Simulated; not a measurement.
## Molecular dynamics, with input and output: SiNH₄Cl (part 3 of 3)

Continued. System: SiNH₄Cl. Method: UKS PBE0-D4/6-31G*. It belongs to a series of runs on one base structure; here: dynamics from the start.

Geometry of the input (Å):
```
Si -0.1094  0.2187  0.7231
Cl 1.6565  -1.2243  -0.2728
N  -0.6886  0.1163  -0.8374
H  0.3660  -0.5755  -1.2744
H  0.6677  1.2944  1.3290
H  -0.7273  -0.6253  1.7365
H  -1.1649  0.7956  -1.4042
```

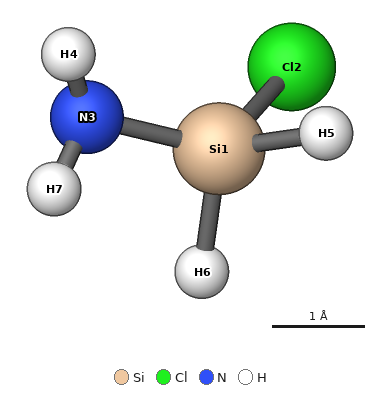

Figure 1. The geometry at step 94 of the log (ball-and-stick view, seen at a tilt; atoms are numbered from 1 in the order of the input).

Trajectory as extended XYZ, continued:
```
7
Properties=species:S:1:pos:R:3:forces:R:3 step=33 time_fs=16.5 energy=-21945.63631 temperature=2846.1
Si    0.0573    0.0597    0.6379    0.1311  -0.6472  -3.4805
Cl    1.5963   -1.1631   -0.1602   -0.2467   0.1139   0.8941
N    -0.8095    0.2037   -0.9463   -8.7942   2.8871  13.3771
H    -0.2691    0.0385   -1.5830    7.4626  -1.6240 -10.1224
H     0.6592    1.3288    0.9198    0.5769   0.9170   0.6336
H    -0.6214   -0.4269    1.8359   -0.3051  -0.4726   0.1557
H    -1.4750    1.0104   -0.8577    1.1754  -1.1742  -1.4577
7
Properties=species:S:1:pos:R:3:forces:R:3 step=39 time_fs=19.5 energy=-21945.90275 temperature=3234.3
Si    0.1121    0.0227    0.6044   -2.1326   1.4548  -2.3311
Cl    1.5806   -1.1486   -0.1300    0.8425  -0.7122   0.2943
N    -0.8755    0.2398   -0.9433    5.8228  -4.4651  -0.1730
H    -0.1667    0.0621   -1.8652   -3.3443   1.5712   3.3341
H     0.5944    1.3661    0.9892    0.5641   0.0322   0.2362
H    -0.6832   -0.3965    1.8003    0.1829  -0.5455  -0.3049
H    -1.5084    0.9372   -0.7784   -1.9353   2.6647  -1.0557
7
Properties=species:S:1:pos:R:3:forces:R:3 step=44 time_fs=22.0 energy=-21945.58805 temperature=2746.6
Si    0.1530   -0.0049    0.5708   -4.2560   3.8585  -0.7669
Cl    1.5690   -1.1377   -0.1043    2.1717  -1.7675  -0.4565
N    -0.9116    0.2544   -0.9350    3.5715  -1.3922  -1.0384
H    -0.2322    0.1639   -1.9669   -3.2599   1.1002   4.2348
H     0.5779    1.4032    1.0638    0.4213  -0.9866  -0.2631
H    -0.7251   -0.4067    1.7531    0.5433  -0.5322  -0.6292
H    -1.6154    0.9961   -0.7895    0.8081  -0.2802  -1.0806
7
Properties=species:S:1:pos:R:3:forces:R:3 step=50 time_fs=25.0 energy=-21945.96196 temperature=3302.8
Si    0.1897   -0.0269    0.5285   -6.6164   5.7475   0.5606
Cl    1.5603   -1.1290   -0.0746    4.0519  -3.2595  -1.4404
N    -0.9361    0.2643   -0.9293   -1.8343   0.9587   4.3540
H    -0.5387    0.3636   -1.7925    1.6654   0.1637  -2.8169
H     0.5918    1.3730    1.1321    0.3896  -1.1784  -0.5824
H    -0.7339   -0.4610    1.6497    0.5317  -0.5348  -0.4513
H    -1.6860    1.0476   -0.8750    1.8121  -1.8972   0.3763
7
Properties=species:S:1:pos:R:3:forces:R:3 step=56 time_fs=28.0 energy=-21945.58582 temperature=2727.5
Si    0.2063   -0.0316    0.4876   -7.4009   5.8123   0.5425
Cl    1.5613   -1.1281   -0.0483    5.2790  -4.2289  -2.0477
N    -0.9669    0.2759   -0.8991    2.0523  -1.0179  -0.2747
H    -0.7345    0.5999   -1.8333    1.9955  -1.2026  -0.4343
H     0.6401    1.2492    1.1543    0.4798  -0.2322  -0.3246
H    -0.7012   -0.5618    1.5113   -0.0269  -0.5824   0.2292
H    -1.6424    0.9743   -0.9216   -2.3788   1.4517   2.3096
7
Properties=species:S:1:pos:R:3:forces:R:3 step=61 time_fs=30.5 energy=-21945.21567 temperature=2170.5
Si    0.2029   -0.0221    0.4548   -6.8130   4.1260   0.2676
Cl    1.5718   -1.1350   -0.0302    5.2219  -4.1583  -2.1193
N    -0.9880    0.2820   -0.8676    1.8374   1.6126  -4.8262
H    -0.7437    0.7429   -1.9851    0.4441  -2.3789   4.1183
H     0.7118    1.1287    1.1519    0.6100   0.9702   0.2816
H    -0.6725   -0.6829    1.4069   -0.3365  -0.3887   0.5479
H    -1.7150    0.9682   -0.8259   -0.9639   0.2170   1.7302
7
Properties=species:S:1:pos:R:3:forces:R:3 step=67 time_fs=33.5 energy=-21946.02965 temperature=3423.8
Si    0.1799    0.0006    0.4165   -5.0088   1.7251   1.2146
Cl    1.5959   -1.1525   -0.0130    4.0087  -3.1224  -1.8612
N    -1.0046    0.2990   -0.8549   -0.9859   3.5386  -2.7390
H    -0.7211    0.7358   -1.8622   -0.3937  -1.4997   3.2367
H     0.8412    1.0546    1.1681    0.0433   0.9019   0.1711
H    -0.6598   -0.8519    1.3201    0.0068   0.5043   0.2279
H    -1.8544    0.9636   -0.5895    2.3296  -2.0479  -0.2501
7
Properties=species:S:1:pos:R:3:forces:R:3 step=72 time_fs=36.0 energy=-21945.81527 temperature=3105.8
Si    0.1488    0.0239    0.3874   -2.3804  -0.0688   2.4217
Cl    1.6235   -1.1729   -0.0023    2.5814  -1.9128  -1.5268
N    -1.0229    0.3269   -0.8538   -3.8095  -2.6315   9.7274
H    -0.7064    0.6540   -1.6021    2.8951   4.1876  -8.6790
H     0.9525    1.0511    1.1916   -0.9305   0.1219  -0.5116
H    -0.6510   -0.9637    1.2649    0.1995   1.2053   0.0348
H    -1.8416    0.8427   -0.3996    1.4444  -0.9016  -1.4664
7
Properties=species:S:1:pos:R:3:forces:R:3 step=78 time_fs=39.0 energy=-21945.71548 temperature=2941.0
Si    0.1055    0.0515    0.3593    1.2706  -1.6896   3.2574
Cl    1.6623   -1.2017    0.0072    1.0077  -0.6322  -1.1565
N    -1.0560    0.3517   -0.8188    5.4272  -0.6301  -4.2983
H    -0.5645    0.7740   -1.7100   -2.7221  -0.2357   2.3188
H     1.0128    1.0577    1.1801   -1.4485  -0.1988  -0.8185
H    -0.6276   -1.0050    1.2038   -0.0309   1.2870   0.2125
H    -1.7624    0.6551   -0.2588   -3.5040   2.0995   0.4846
7
Properties=species:S:1:pos:R:3:forces:R:3 step=83 time_fs=41.5 energy=-21945.29457 temperature=2293.3
Si    0.0717    0.0708    0.3434    3.4141  -2.2468   3.1627
Cl    1.6967   -1.2269    0.0130    0.0347   0.1102  -0.8885
N    -1.0670    0.3683   -0.7985    1.4959   1.8598  -4.0413
H    -0.5644    0.9045   -1.7607   -3.3010  -1.2714   3.7944
H     0.9723    1.0531    1.1197   -1.1346   0.1013  -0.5346
H    -0.6101   -0.9577    1.1673   -0.4713   0.6629   0.6704
H    -1.8559    0.6017   -0.1527   -0.0379   0.7840  -2.1632
7
Properties=species:S:1:pos:R:3:forces:R:3 step=89 time_fs=44.5 energy=-21946.09560 temperature=3516.0
Si    0.0407    0.0874    0.3331    3.9028  -3.1420   2.2535
Cl    1.7379   -1.2570    0.0179   -0.8522   0.7460  -0.5714
N    -1.0729    0.3978   -0.7960   -3.7604   0.4057   0.4753
H    -0.8066    0.9732   -1.5532   -0.7085   1.1250  -1.0041
H     0.8437    1.0639    1.0116    0.1454   1.2110   0.3582
H    -0.6276   -0.8537    1.1793   -0.7945  -0.1695   1.1315
H    -1.9741    0.6009   -0.1839    2.0672  -0.1762  -2.6430
7
Properties=species:S:1:pos:R:3:forces:R:3 step=94 time_fs=47.0 energy=-21946.25351 temperature=3759.4
Si    0.0239    0.0941    0.3300    3.3524  -3.4269   1.9978
Cl    1.7709   -1.2807    0.0209   -1.4748   1.1735  -0.3171
N    -1.0921    0.4232   -0.7932   -1.6553  -1.2671  -0.4961
H    -1.0705    1.1137   -1.4339    0.9643   2.7188  -3.1861
H     0.7383    1.1448    0.9388    0.7192   1.4332   0.5801
H    -0.6902   -0.7711    1.2576   -0.3569  -0.0078   0.5698
H    -1.9643    0.5923   -0.3671   -1.5488  -0.6238   0.8517
7
Properties=species:S:1:pos:R:3:forces:R:3 step=100 time_fs=50.0 energy=-21945.70906 temperature=2930.8
Si    0.0131    0.0931    0.3324    2.5750  -1.3487   2.6970
Cl    1.8070   -1.3065    0.0238   -1.9739   1.4945  -0.0872
N    -1.1249    0.4525   -0.7962   -2.5503   4.9220  -5.0779
H    -1.2947    1.4133   -1.4765    2.2832  -3.4675   2.0764
H     0.6591    1.3355    0.8880    0.1220  -0.4503  -0.2112
H    -0.7875   -0.6699    1.3893    0.5294   0.3468  -0.5213
H    -2.0798    0.5286   -0.5301   -0.9855  -1.4969   1.1243
7
Properties=species:S:1:pos:R:3:forces:R:3 step=106 time_fs=53.0 energy=-21945.77954 temperature=3038.4
Si    0.0101    0.0879    0.3425    0.8469   0.6639   1.5486
Cl    1.8383   -1.3286    0.0265   -2.2406   1.6338   0.0730
N    -1.1730    0.5081   -0.8281   -4.8585   2.2676  -1.2350
H    -1.3361    1.4531   -1.3720    1.7687  -2.4725   1.3384
H     0.5946    1.4942    0.8235   -0.0582  -1.6577  -0.5097
H    -0.8430   -0.5430    1.4816    0.9191   0.1405  -0.9000
H    -2.2666    0.3554   -0.5964    3.6227  -0.5756  -0.3153
7
Properties=species:S:1:pos:R:3:forces:R:3 step=111 time_fs=55.5 energy=-21945.64729 temperature=2846.1
Si    0.0099    0.0847    0.3546   -0.0781   1.5256  -0.4228
Cl    1.8603   -1.3441    0.0288   -2.3878   1.6937   0.1770
N    -1.2340    0.5620   -0.8598   -0.6547  -9.7406   5.2965
H    -1.2605    1.3740   -1.2202    0.0565   7.7063  -3.5631
H     0.5388    1.5255    0.7387    0.1528  -1.5818  -0.3458
H    -0.8325   -0.4283    1.5033    0.6460  -0.3510  -0.4709
H    -2.2157    0.1705   -0.6660    2.2653   0.7478  -0.6709
7
Properties=species:S:1:pos:R:3:forces:R:3 step=117 time_fs=58.5 energy=-21945.34220 temperature=2364.9
Si    0.0095    0.0849    0.3677   -0.3743   0.9308  -2.7620
Cl    1.8813   -1.3588    0.0321   -2.4375   1.6984   0.2602
N    -1.3071    0.5914   -0.8764    6.8252   2.7556   1.6768
H    -1.1620    1.6351   -1.2072   -1.4380  -3.5294   0.6627
H     0.4884    1.4504    0.6130    0.8443   0.0210   0.1539
H    -0.7748   -0.3219    1.5014   -0.1321  -0.9842   0.7289
H    -2.0349   -0.0182   -0.7970   -3.2875  -0.8923  -0.7206
7
Properties=species:S:1:pos:R:3:forces:R:3 step=122 time_fs=61.0 energy=-21944.68358 temperature=1349.5
Si    0.0083    0.0873    0.3725   -1.1036  -0.3881  -3.4137
Cl    1.8943   -1.3679    0.0352   -2.4468   1.6679   0.2650
N    -1.3424    0.6179   -0.8794    3.7431   0.1753   2.3966
H    -1.1584    1.7261   -1.1913   -1.6945  -4.7578   0.4853
H     0.4994    1.3842    0.5158    1.4164   1.6392   0.4473
H    -0.7293   -0.2933    1.5386   -0.2016  -0.9867   0.8431
H    -2.0247   -0.1863   -0.9564    0.2871   2.6501  -1.0237
7
Properties=species:S:1:pos:R:3:forces:R:3 step=128 time_fs=64.0 energy=-21945.15608 temperature=2069.1
Si    0.0038    0.0896    0.3692   -1.0585   0.5060  -2.1786
Cl    1.9043   -1.3751    0.0396   -2.4833   1.6148   0.1909
N    -1.3637    0.6471   -0.8692    0.9430 -10.0314   4.2687
H    -1.2734    1.5241   -1.1522    0.0363   4.4811  -2.5517
H     0.6142    1.4125    0.4318    0.5714   0.2485   0.3676
H    -0.6843   -0.3311    1.6370    0.3979  -0.3649  -0.4469
H    -2.0015   -0.1917   -1.2132    1.5931   3.5458   0.3500
7
Properties=species:S:1:pos:R:3:forces:R:3 step=133 time_fs=66.5 energy=-21945.70672 temperature=2908.6
Si   -0.0024    0.0924    0.3610   -0.0983   1.4446  -1.4756
Cl    1.9080   -1.3780    0.0436   -2.4565   1.5381   0.1044
N    -1.3746    0.6341   -0.8423    2.3015  -2.0951   2.8092
H    -1.3844    1.5354   -1.2499    0.7378   1.0381  -0.3560
H     0.7505    1.4603    0.3869   -0.5430  -1.1985   0.3444
H    -0.6249   -0.3896    1.6969    0.5124   0.0931  -1.1780
H    -1.8940    0.0127   -1.4176   -0.4540  -0.8204  -0.2485
7
Properties=species:S:1:pos:R:3:forces:R:3 step=139 time_fs=69.5 energy=-21944.78291 temperature=1501.7
Si   -0.0098    0.0998    0.3469    1.3395   1.2902  -1.4160
Cl    1.9070   -1.3782    0.0486   -2.3675   1.4269  -0.0181
N    -1.3770    0.6040   -0.7957   -0.0293   2.9347  -2.7918
H    -1.4505    1.6480   -1.3826    1.5679  -2.9309   3.2611
H     0.8718    1.4286    0.3607   -1.0799  -1.3616   0.3852
H    -0.5174   -0.4528    1.6803    0.0809   0.2661  -1.0007
H    -1.7801    0.2124   -1.6738    0.4884  -1.6254   1.5803
7
Properties=species:S:1:pos:R:3:forces:R:3 step=144 time_fs=72.0 energy=-21944.94486 temperature=1749.4
Si   -0.0131    0.1089    0.3318    1.8649   0.4102  -1.8722
Cl    1.9017   -1.3756    0.0528   -2.2557   1.3266  -0.1600
N    -1.3774    0.5920   -0.7673   -0.5785   1.3454  -4.7497
H    -1.4088    1.5675   -1.2983    1.2720  -1.3102   2.9467
H     0.9067    1.3170    0.3637   -0.6950  -0.3599   0.3672
H    -0.4215   -0.4904    1.6032   -0.4882  -0.0209   0.0120
H    -1.6697    0.2656   -1.8035    0.8806  -1.3911   3.4560
7
Properties=species:S:1:pos:R:3:forces:R:3 step=150 time_fs=75.0 energy=-21945.40443 temperature=2463.9
Si   -0.0123    0.1203    0.3083    0.8334  -2.0065  -1.7295
Cl    1.8903   -1.3695    0.0574   -2.0747   1.2161  -0.3699
N    -1.3800    0.5792   -0.7553    0.5588  -5.8957   0.8024
H    -1.2618    1.4531   -1.0096    0.9386   6.4208  -0.8042
H     0.9054    1.1704    0.3961    0.7454   1.8385   0.3405
H    -0.3457   -0.5399    1.5171   -0.8374  -0.3804   1.0063
H    -1.4786    0.2206   -1.7129   -0.1641  -1.1929   0.7544
```

Summary:

```csv
quantity,value
outcome,finished
mean temperature over the second half,2575 K
trajectory,"150 steps, 75 fs"
ensemble,nve
temperature in the input,1000.0 K
time step,0.5 fs
potential energy (last step),−21945.4045 eV
mean-field energy (last step),−21945.3042 eV
largest force (length of the vector) (last step),6.539 eV/Å
hardware,"1 thread of Arm Neoverse V2, 24 GiB of memory available, shared host"
wall time,8.4 min
peak memory,0.15 GiB
```

Notes:

So short a trajectory is not equilibrated.
